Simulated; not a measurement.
```xyz
12

C    -0.9495   -0.4417    1.2668
C     0.0936    0.4035    0.5461
B     0.4108   -0.0411   -0.9257
O    -0.2343   -1.1149   -1.4515
S     1.6272    0.8384   -1.9708
H    -1.9049   -0.4263    0.7384
H    -1.1232   -0.0816    2.2836
H    -0.6373   -1.4861    1.3303
H    -0.2176    1.4558    0.5249
H     1.0351    0.4087    1.1103
H     0.0060   -1.3334   -2.3553
H     1.9709    1.7638   -1.0632
```

Geometry: PBE0-D4/def2-TZVP.

The calculation used isolated molecule in a Gaussian basis; Hartree-Fock.

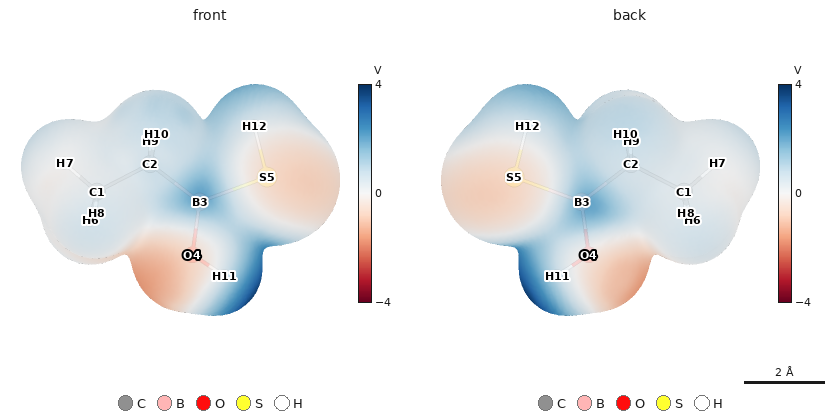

C2H7BOS (SMILES CCB(O)S). The electrostatic potential painted on the density surface at 0.004 e/bohr³, seen from the front and from behind; the colour scale runs from red (negative) to blue (positive).

### Describe the electrostatic potential map.

The most negative region (about −1.6 V) lies over O4, the most positive (about +3.6 V) over H11. O4 is a likely acceptor of a hydrogen bond.

### How polar is the molecule by this calculation?

Its dipole moment is 0.44 D.

Time and hardware: the run behind this (12 atoms in its input) took 0.81 s of wall time on one thread of Intel Xeon Platinum 8259CL (Skylake/Cascade Lake). Command: `dft run molecule.yaml --threads 1 --pin off --max-ram 2610MiB --events-out events.jsonl --progress --plain --runs-dir runs`. The host was shared, and the program was a development build.
